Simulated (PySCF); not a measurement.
# C2H10N2OSi: runs on many settings

Aim: see how C2H10N2OSi (`CCO[SiH](N)N`) answers to the choice of functional, basis, grid and SCF options.

Computed with PySCF 2.14.0, with density-fitted response routines of our own, on a single molecule, in the gas phase or a continuum. Atoms are numbered from 0 throughout.

## 1. The molecule as given

16 atoms, charge 0, multiplicity 1; geometry from: GFN2-xTB.

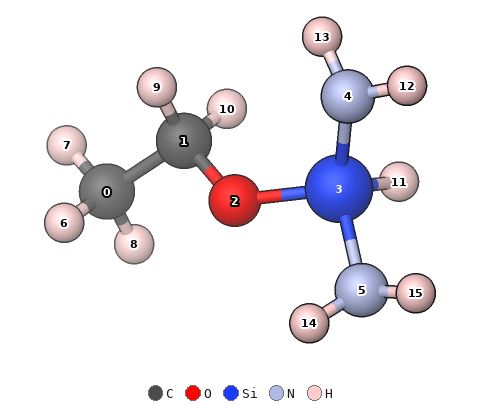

As it starts; carbon dark grey, oxygen red, silicon blue, nitrogen light blue, hydrogen pink, atoms numbered; sticks join atoms by distance.

## 2. NMR shieldings: PBE0/3-21G

Job settings and geometry (Å):

```
{"job": {"kind": "nmr", "xc": "PBE0", "basis": "3-21G", "pop": false, "scf": {"guess": "vsap", "aux": "def2-universal-jkfit"}}, "charge": 0, "multiplicity": 1}
C      2.644214     0.029262    -0.173272
C      1.284064    -0.623105     0.030160
O      0.286673     0.352067     0.016917
Si    -1.283790     0.140836    -0.321184
N     -2.007905    -0.870730     0.888982
N     -1.885840     1.748714    -0.324147
H      2.826529     0.755112     0.614597
H      3.428422    -0.723143    -0.156017
H      2.664054     0.544720    -1.129850
H      1.259267    -1.150277     0.993723
H      1.102317    -1.361874    -0.760845
H     -1.457009    -0.387921    -1.680948
H     -3.007965    -0.986783     0.881741
H     -1.572945    -1.753486     1.105924
H     -1.407837     2.421852     0.251438
H     -2.879848     1.873701    -0.248629
```

With the program's defaults for keys left out, this is: GIAO PBE0/3-21G NMR shielding, non-relativistic, gas phase.

On the command line:

```
> OMP_NUM_THREADS=1 python probes_run.py task.json out
```

One launch serves the whole session: the jobs run in the order shown.

Log:

```text
final grid: 121256 points
cycle   1  E = -551.1683491943  dE =  5.307e-01  |g| = 2.817e+00  |ddm| = 6.538e+00
cycle   2  E = -550.5791867133  dE =  5.892e-01  |g| = 3.575e+00  |ddm| = 6.746e+00
cycle   3  E = -553.0723900438  dE = -2.493e+00  |g| = 2.775e-01  |ddm| = 2.710e+00
cycle   4  E = -553.0902147663  dE = -1.782e-02  |g| = 1.436e-01  |ddm| = 4.436e-01
cycle   5  E = -553.0946299766  dE = -4.415e-03  |g| = 1.505e-02  |ddm| = 1.323e-01
cycle   6  E = -553.0946833983  dE = -5.342e-05  |g| = 6.463e-03  |ddm| = 2.855e-02
cycle   7  E = -553.0946917994  dE = -8.401e-06  |g| = 2.126e-03  |ddm| = 7.773e-03
cycle   8  E = -553.0946927267  dE = -9.273e-07  |g| = 2.470e-04  |ddm| = 2.223e-03
cycle   9  E = -553.0946927424  dE = -1.572e-08  |g| = 7.616e-05  |ddm| = 4.159e-04
cycle  10  E = -553.0946927437  dE = -1.279e-09  |g| = 3.147e-05  |ddm| = 1.070e-04
cycle  11  E = -553.0946927439  dE = -2.176e-10  |g| = 5.769e-06  |ddm| = 3.438e-05
converged SCF energy = -553.0946927439

GIAO shielding tensors (ppm)
atom      isotropic    diamagn.    paramagn.     s11        s22        s33       span
  0 C      189.259     246.832     -57.573    173.050    187.071    207.655     34.606
  1 C      154.699     238.981     -84.283    128.652    143.044    192.400     63.748
  2 O      336.494     396.357     -59.863    294.734    343.599    371.150     76.416
  3 Si     489.540     874.795    -385.255    461.885    477.979    528.757     66.872
  4 N      263.061     322.333     -59.272    240.703    273.019    275.460     34.757
  5 N      272.039     321.926     -49.886    238.788    279.855    297.475     58.686
  6 H       31.405      29.275       2.130     27.288     29.746     37.180      9.892
  7 H       32.254      30.592       1.662     27.886     29.577     39.299     11.413
  8 H       31.511      29.169       2.341     27.375     30.113     37.045      9.669
  9 H       28.961      30.456      -1.495     22.723     29.907     34.254     11.531
 10 H       29.392      30.477      -1.085     23.628     30.246     34.302     10.674
 11 H       27.624      30.719      -3.095     23.188     24.601     35.083     11.895
 12 H       33.933      31.367       2.566     26.549     29.468     45.782     19.233
 13 H       33.474      32.400       1.074     25.188     30.641     44.593     19.405
 14 H       33.159      31.875       1.284     24.933     29.730     44.814     19.881
 15 H       34.288      30.975       3.313     25.962     30.203     46.700     20.738
```

Run time: 6.5 s. Hardware: 1 thread of Arm Neoverse V1, shared host.

The references, computed at this level on geometries of the same kind, shield at (ppm): 1H TMS 33.27, 13C TMS 209.5, 29Si TMS 494.6, 15N NH3 269.1, 17O H2O 332.1. Their shielding less the atom's gives the shift. The references are single molecules in the gas phase, so shifts against H2O, NH3, PH3, H3PO4 or CFCl3 are not on the usual liquid scales and can be off by tens of ppm. Atoms listed in one row are averaged.

| atoms | environment | σ (ppm) | δ (ppm) |
| --- | --- | --- | --- |
| C1 | sp3 CH2 bonded to O | 154.7 | 54.8 |
| C0 | methyl carbon | 189.3 | 20.2 |
| H11 | hydrogen on a silicon bonded to 2 N, O | 27.62 | 5.65 |
| H9, H10 | hydrogen on an sp3 CH2 bonded to O | 29.18 | 4.09 |
| H6, H7, H8 | hydrogen on a methyl carbon | 31.72 | 1.55 |
| H12, H13, H14, H15 | hydrogen on a nitrogen bonded to Si | 33.71 | -0.44 |
| O2 | oxygen bonded to C, Si | 336.5 | -4.4 |
| Si3 | silicon bonded to 2 N, O, H | 489.5 | 5.0 |
| N4, N5 | nitrogen bonded to Si, 2 H | 267.6 | 1.6 |

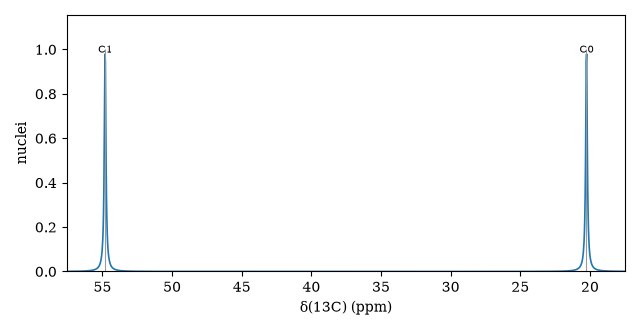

13C lines at the computed shifts, without couplings. Lines are broadened to a width of 0.14 ppm (Lorentzian).

## 3. Indirect couplings: BHandHLYP/6-311G** in acetonitrile

Same as in step 2 but for these lines:

```diff
@@ -1,2 +1,2 @@
-{"job": {"kind": "nmr", "xc": "PBE0", "basis": "3-21G", "pop": false, "scf": {"guess": "vsap", "aux": "def2-universal-jkfit"}}, "charge": 0, "multiplicity": 1}
+{"job": {"kind": "j", "xc": "BHandHLYP", "basis": "6-311G**", "solvent": "acetonitrile", "scf": {"aux": "def2-universal-jkfit", "level_shift": 0.3}}, "charge": 0, "multiplicity": 1}
 C      2.644214     0.029262    -0.173272
```

Method: BHandHLYP/6-311G** indirect spin-spin coupling, non-relativistic, IEF-PCM acetonitrile.

Log:

```text
final grid: 121256 points
cycle   1  E = -556.3525065430  dE =  7.109e-01  |g| = 7.877e-01  |ddm| = 2.876e+00
cycle   2  E = -556.4474142588  dE = -9.491e-02  |g| = 5.069e-01  |ddm| = 7.392e-01
cycle   3  E = -556.4872853850  dE = -3.987e-02  |g| = 8.096e-02  |ddm| = 2.288e-01
cycle   4  E = -556.4890251658  dE = -1.740e-03  |g| = 2.560e-02  |ddm| = 8.257e-02
cycle   5  E = -556.4892362058  dE = -2.110e-04  |g| = 8.042e-03  |ddm| = 4.054e-02
cycle   6  E = -556.4892657081  dE = -2.950e-05  |g| = 2.616e-03  |ddm| = 1.782e-02
cycle   7  E = -556.4892710619  dE = -5.354e-06  |g| = 1.144e-03  |ddm| = 9.254e-03
cycle   8  E = -556.4892721526  dE = -1.091e-06  |g| = 4.804e-04  |ddm| = 4.289e-03
cycle   9  E = -556.4892723780  dE = -2.255e-07  |g| = 1.972e-04  |ddm| = 2.005e-03
cycle  10  E = -556.4892724230  dE = -4.498e-08  |g| = 8.789e-05  |ddm| = 8.844e-04
cycle  11  E = -556.4892724321  dE = -9.119e-09  |g| = 4.205e-05  |ddm| = 3.692e-04
cycle  12  E = -556.4892724341  dE = -1.957e-09  |g| = 1.868e-05  |ddm| = 1.537e-04
cycle  13  E = -556.4892724345  dE = -4.090e-10  |g| = 8.220e-06  |ddm| = 6.543e-05
level shift removed, Fock matrix diagonalised once more
converged SCF energy = -556.4892724345

Indirect spin-spin couplings (Hz)
  i      j    bonds     total        FC       PSO       DSO        SD
  0 C    1 C    1     46.769    47.116    -0.549     0.202         -
  0 C    2 O    2     -6.876    -7.036     0.177    -0.018         -
  0 C    3 Si   3     -4.612    -4.529    -0.089     0.051    -0.045
  0 C    6 H    1    132.524   130.703     1.149     0.672         -
  0 C    7 H    1    130.108   128.267     1.213     0.628         -
  0 C    8 H    1    132.273   130.452     1.146     0.675         -
  0 C    9 H    2     -2.979    -2.862     0.062    -0.179         -
  0 C   10 H    2     -3.428    -3.310     0.051    -0.168         -
  1 C    2 O    1      8.669    10.020    -1.193    -0.159         -
  1 C    3 Si   2      0.499     0.279     0.185     0.032     0.003
  1 C    4 N    3      0.089     0.083    -0.006     0.003     0.008
  1 C    5 N    3     -1.177    -1.207     0.005     0.039    -0.015
  1 C    6 H    2     -7.569    -7.505     0.040    -0.104         -
  1 C    7 H    2     -0.991    -1.016     0.133    -0.108         -
  1 C    8 H    2     -7.686    -7.627     0.040    -0.098         -
  1 C    9 H    1    146.665   145.471     0.153     1.041         -
  1 C   10 H    1    142.928   141.691     0.179     1.058         -
  1 C   11 H    3      0.583     0.637     0.022    -0.076         -
  1 C   13 H    4      0.175     0.138    -0.155     0.192         -
  1 C   14 H    4     -0.175    -0.083     0.175    -0.266         -
  1 C   15 H    4      0.925     1.079     0.303    -0.457         -
  2 O    3 Si   1     -5.097     0.803    -6.302     0.079     0.324
  2 O    4 N    2      1.946     2.129    -0.230    -0.006     0.053
  2 O    5 N    2      4.688     4.872    -0.197     0.002     0.011
  2 O    6 H    3     -1.868    -1.714    -0.072    -0.082         -
  2 O    7 H    3    -11.745   -11.864    -0.098     0.216         -
  2 O    8 H    3     -1.883    -1.754    -0.055    -0.073         -
  2 O    9 H    2     -4.449    -3.850    -0.622     0.024         -
  2 O   10 H    2     -2.060    -1.441    -0.662     0.042         -
  2 O   11 H    2     -7.219    -7.550     0.185     0.145         -
  2 O   12 H    3     -2.082    -2.319    -0.092     0.329         -
  2 O   13 H    3      0.547     0.457     0.058     0.033         -
  2 O   14 H    3     -1.041    -1.039     0.131    -0.133         -
  2 O   15 H    3     -6.883    -7.016    -0.181     0.314         -
  3 Si   4 N    1     20.969    23.146    -2.512     0.047     0.289
  3 Si   5 N    1     24.758    26.897    -2.535     0.046     0.349
  3 Si   6 H    4      0.388     0.465    -0.206     0.190    -0.060
  3 Si   7 H    4     -1.649    -1.633    -0.218     0.225    -0.023
  3 Si   8 H    4      0.304     0.311    -0.101     0.112    -0.018
  3 Si   9 H    3      0.272     0.173    -0.009     0.119    -0.010
  3 Si  10 H    3     -3.046    -3.139     0.151    -0.063     0.005
  3 Si  11 H    1   -230.340  -231.043     1.100    -0.499     0.101
  3 Si  12 H    2     -2.580    -3.209     0.435     0.257    -0.063
  3 Si  13 H    2     -0.193    -0.868     0.445     0.253    -0.023
  3 Si  14 H    2      4.389     3.647     0.453     0.259     0.030
  3 Si  15 H    2     -1.313    -1.835     0.377     0.260    -0.115
  4 N    5 N    2      0.972     1.018    -0.064    -0.008     0.026
  4 N   11 H    2     -7.587    -7.805     0.098     0.130    -0.011
  4 N   12 H    1    -76.066   -72.384    -3.007    -0.323    -0.352
  4 N   13 H    1    -75.158   -71.475    -2.999    -0.333    -0.351
  4 N   14 H    3      0.913     0.867    -0.048     0.121    -0.028
  4 N   15 H    3      0.667     0.635    -0.011     0.024     0.019
  5 N   10 H    4      0.169     0.098    -0.065     0.138    -0.002
  5 N   11 H    2    -14.513   -14.706     0.108     0.085    -0.001
  5 N   12 H    3      0.273     0.228    -0.018     0.060     0.003
  5 N   13 H    3     -1.156    -1.267    -0.113     0.244    -0.019
  5 N   14 H    1    -76.903   -73.282    -2.940    -0.350    -0.331
  5 N   15 H    1    -75.066   -71.318    -3.078    -0.334    -0.336
  6 H    7 H    2    -14.536   -14.319     2.526    -2.742         -
  6 H    8 H    2    -13.511   -13.358     2.399    -2.552         -
  6 H    9 H    3      4.860     4.886     0.365    -0.391         -
  6 H   10 H    3     12.348    12.787     2.359    -2.798         -
  6 H   11 H    5     -0.157     0.146     0.768    -1.071         -
  6 H   12 H    6     -0.236     0.028     0.810    -1.073         -
  6 H   15 H    6     -0.226     0.010     0.713    -0.949         -
  7 H    8 H    2    -14.538   -14.323     2.514    -2.729         -
  7 H    9 H    3      1.937     1.953     0.386    -0.402         -
  7 H   10 H    3      2.025     2.030     0.355    -0.360         -
  7 H   15 H    6     -0.150     0.116     0.869    -1.136         -
  8 H    9 H    3     12.451    12.891     2.370    -2.810         -
  8 H   10 H    3      4.898     4.906     0.339    -0.347         -
  8 H   12 H    6     -0.249     0.056     0.847    -1.152         -
  8 H   13 H    6     -0.182     0.001     0.600    -0.783         -
  8 H   15 H    6     -0.224     0.022     0.710    -0.956         -
  9 H   10 H    2    -11.134   -11.105     1.765    -1.794         -
  9 H   11 H    4     -0.381     0.035     0.774    -1.191         -
  9 H   12 H    5     -0.333    -0.100     0.946    -1.179         -
  9 H   13 H    5      0.380    -0.004    -1.409     1.794         -
  9 H   14 H    5     -0.284    -0.025     0.562    -0.820         -
  9 H   15 H    5     -0.400     0.040     0.992    -1.431         -
 10 H   12 H    5     -0.337    -0.012     0.881    -1.206         -
 10 H   13 H    5      0.157     0.001    -0.683     0.839         -
 10 H   14 H    5     -0.370     0.040     0.949    -1.358         -
 10 H   15 H    5     -0.625    -0.117     1.012    -1.519         -
 11 H   12 H    3     -2.306    -1.865     0.548    -0.989         -
 11 H   13 H    3     -2.321    -1.812     0.652    -1.161         -
 11 H   14 H    3      4.876     5.888     1.788    -2.801         -
 11 H   15 H    3     -1.421    -0.933     0.714    -1.202         -
 12 H   13 H    2    -13.034   -13.591     5.064    -4.506         -
 12 H   14 H    4     -0.217     0.194     1.060    -1.471         -
 12 H   15 H    4      0.229     0.142    -0.574     0.661         -
 13 H   14 H    4     -0.734    -0.145     1.381    -1.970         -
 13 H   15 H    4     -0.756    -0.231     1.466    -1.991         -
 14 H   15 H    2    -12.266   -12.820     5.147    -4.593         -
```

Wall time 45 s (1 thread of Arm Neoverse V1, shared host); peak memory 0.95 GiB.

The basis is not made for couplings: without tight functions at the nuclei these values are rough.

A choice of the couplings up to four bonds, sorted by the number of bonds, with means over like pairs; isotopes 13C, 1H, 15N, 17O, 29Si:

| pair | bonds | J (Hz) | Fermi contact (Hz) | dihedral (°) |
| --- | --- | --- | --- | --- |
| Si3–H11 | 1 | -230.3 | -231.0 | – |
| C1–H9 | 1 | 144.8 | 143.6 | – |
| C0–H6 | 1 | 131.6 | 129.8 | – |
| N4–H12 | 1 | -75.8 | -72.1 | – |
| C0–C1 | 1 | 46.8 | 47.1 | – |
| Si3–N4 | 1 | 22.9 | 25.0 | – |
| C1–O2 | 1 | 8.7 | 10.0 | – |
| O2–Si3 | 1 | -5.1 | 0.8 | – |
| H6–H7 | 2 | -14.2 | -14.0 | – |
| H12–H13 | 2 | -12.7 | -13.2 | – |
| H9–H10 | 2 | -11.1 | -11.1 | – |
| N4–H11 | 2 | -11.1 | -11.3 | – |
| O2–H11 | 2 | -7.2 | -7.5 | – |
| C0–O2 | 2 | -6.9 | -7.0 | – |
| C1–H6 | 2 | -5.4 | -5.4 | – |
| O2–N4 | 2 | 3.3 | 3.5 | – |
| O2–H9 | 2 | -3.3 | -2.6 | – |
| H6–H9 | 3 | 6.4 | 6.6 | – |
| O2–H6 | 3 | -5.2 | -5.1 | – |
| C0–Si3 | 3 | -4.6 | -4.5 | 157 |
| O2–H12 | 3 | -2.4 | -2.5 | – |
| Si3–H9 | 3 | -1.4 | -1.5 | – |

Means hide unlike values in this fixed geometry: N4–H11 from -14.5 to -7.6 Hz; C1–H6 from -7.7 to -1.0 Hz; H6–H9 from 1.9 to 12.5 Hz. They hold only if the pairs exchange fast.

The spin-dipole term was solved for some atoms only; pairs without it lack that part.

The response was solved for the nuclei of C, H, N, Si alone, so couplings that need other nuclei can be missing.

Quadrupole couplings from the field gradients of the same density:

| atom | isotope | eQq/h (MHz) | η |
| --- | --- | --- | --- |
| O2 | 17O | -9.975 | 0.45 |
| N5 | 14N | -4.460 | 0.36 |
| N4 | 14N | -4.386 | 0.37 |

Joined with the shifts from before (PBE0/3-21G, unscaled), the couplings predict the line list below for 500 MHz.

1H NMR δ 5.65 (s, 1H), 4.09 (q, J = 6.4 Hz, 2H), 1.55 (t, J = 6.4 Hz, 3H), -0.44 (br s, 4H). The letters are first-order; like nuclei with unlike couplings give more lines.

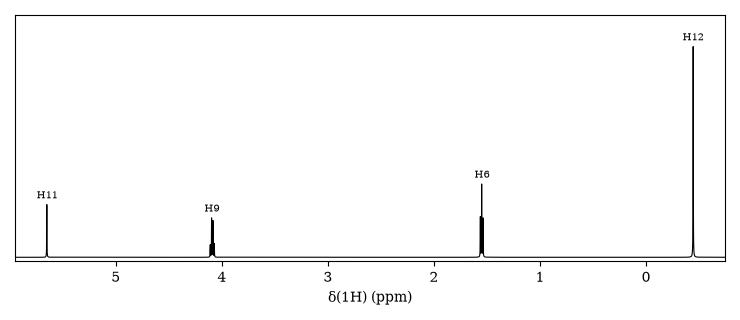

Simulated proton spectrum at 500 MHz, by exact diagonalisation of each spin system; lines 1.2 Hz wide, exchangeable protons uncoupled.

(Continued in part 2 of 3.)
